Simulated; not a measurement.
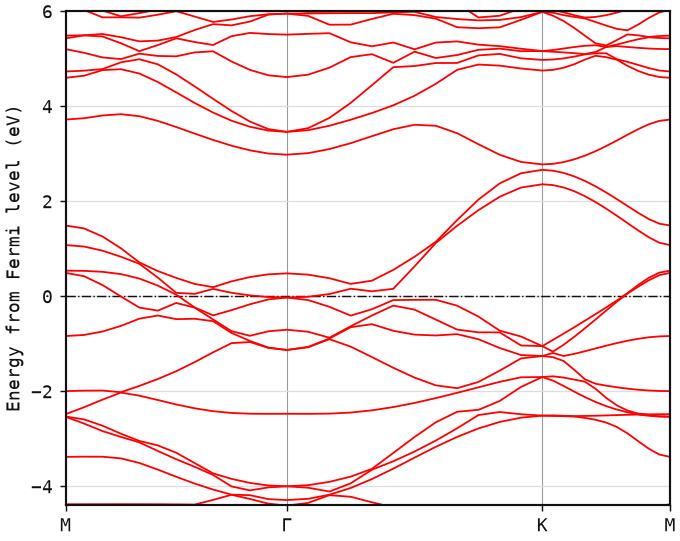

Band structure. Energies are counted from the Fermi level.

Structure: a (001) slab cut from AcS2 (P-3m1), of composition AcS4 (not the bulk's), ended by S planes, 5 atoms in the cell; a = 4.57 Å, b = 4.57 Å, c = 21.52 Å, α = 90.00°, β = 90.00°, γ = 120.00°.

DFT PBE+D3(BJ), scalar-relativistic, plane waves, PAW, no spin polarisation, 9×9×1 k mesh.

Is there a gap at the Fermi level?

Answer. A metal: bands cross the Fermi level along this path.

Which levels at K lie nearest to the Fermi level?

Answer. At K the nearest levels lie 1.05 eV below and 2.36 eV above the Fermi level.

Spin-orbit coupling is left out, which matters for Ac.

Time and hardware: the PBE+D3(BJ) single point behind this (5 atoms in its input) took 93 s on 2 threads of Arm Neoverse V2, with a peak memory of 1.7 GiB. The host was shared, and the program was a development build.
